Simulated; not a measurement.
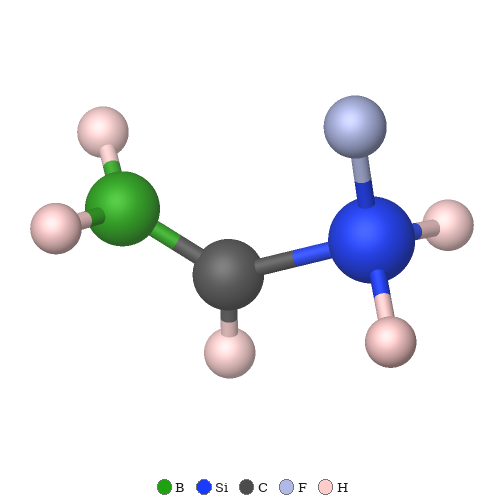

Ball-and-stick drawing of a structure. Every bond is drawn as one stick, whatever its order.

Charge +1, singlet. Computed geometry: PBE0-D4/def2-TZVP optimisation. No frequency run is at hand to confirm it as a minimum.

Identify the structure.

The species is CH5BFSi(+). The point group is Cs. Coordination: 1 B trigonal planar; 1 Si tetrahedral; 1 C trigonal planar.

Cost: the PBE0-D4/def2-TZVP run behind this (9 atoms in its input) took 1.7 min of wall time on 2 threads of AMD EPYC 7571. The host was shared with other jobs. The program was a development build.
